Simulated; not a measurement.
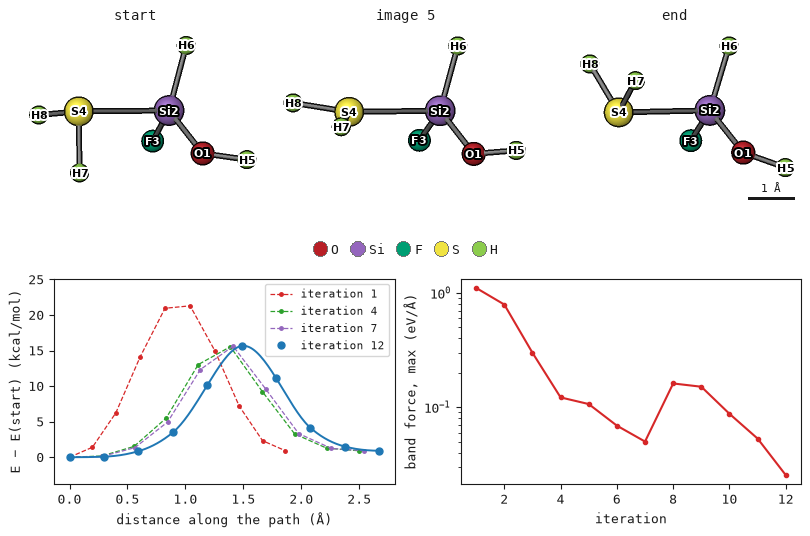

NEB run on SiH4SOF (charge +1). Images are numbered from 0 (start) to 9 (end). The plot follows the band through its iterations. The picture is a ball-and-stick view, seen from a free direction.

Method: RKS LDA/6-31G* in the program.

Input
```yaml
crystal:
  periodic: [false, false, false]
  atoms:
    - { symbol: O, position_ang: [0.149308, 1.155327, -1.038504] }
    - { symbol: Si, position_ang: [0.317957, 0.535701, 0.435063] }
    - { symbol: F, position_ang: [-0.902635, 0.728612, 1.418494] }
    - { symbol: S, position_ang: [0.088608, -1.612288, -0.289754] }
    - { symbol: H, position_ang: [0.371731, 2.074957, -1.297348] }
    - { symbol: H, position_ang: [1.619872, 0.594845, 1.139338] }
    - { symbol: H, position_ang: [-0.983765, -1.345486, -1.098223] }
    - { symbol: H, position_ang: [-0.661075, -2.131667, 0.730944] }
total_charge: 1
basis:
  gaussian: { orbitals: "6-31G*" }
hamiltonian:
  xc: lda
neb:
  order_check: false
  images: 8
  f_tol: 0.03
  max_iterations: 60
  initial_path: idpp
  climbing: false
  final_atoms:
    - { symbol: O, position_ang: [0.03822079, 1.28110561, -1.00953737] }
    - { symbol: Si, position_ang: [0.19805048, 0.57012412, 0.41808559] }
    - { symbol: F, position_ang: [-0.75004332, 1.04346259, 1.58659145] }
    - { symbol: S, position_ang: [-0.88698776, -1.32313765, -0.24139532] }
    - { symbol: H, position_ang: [0.32358608, 2.18615074, -1.25349171] }
    - { symbol: H, position_ang: [1.54680106, 0.20384783, 0.91461024] }
    - { symbol: H, position_ang: [0.02567515, -1.77089602, -1.15684316] }
    - { symbol: H, position_ang: [-0.49530146, -2.19065621, 0.74199027] }
```

Launched with:
```bash
dft run input.yaml --threads 1 --pin off --max-ram 2048MiB --backend cpu --events-out ev --progress --plain --runs-dir out
```

**Judge this run.**

The run is converged, with reservations. The band converged in 12 iterations. The largest component of the band force went from 1.1 to 0.025 eV/Å. No image climbed, so unless symmetry puts the highest image on the saddle point, the true maximum along this path can be higher. The first iteration put the highest image at 21.3 kcal/mol. The energy climbs by 15.7 kcal/mol to image 5 and then falls by 14.7 kcal/mol, so the end point sits at +0.9 kcal/mol.

Run time: the LDA/6-31G* path search behind this (8 atoms in its input) needed 2.5 min of wall time on one thread of Arm Neoverse V1, with a peak memory of 0.14 GiB. The host was shared, and the program was a development build.
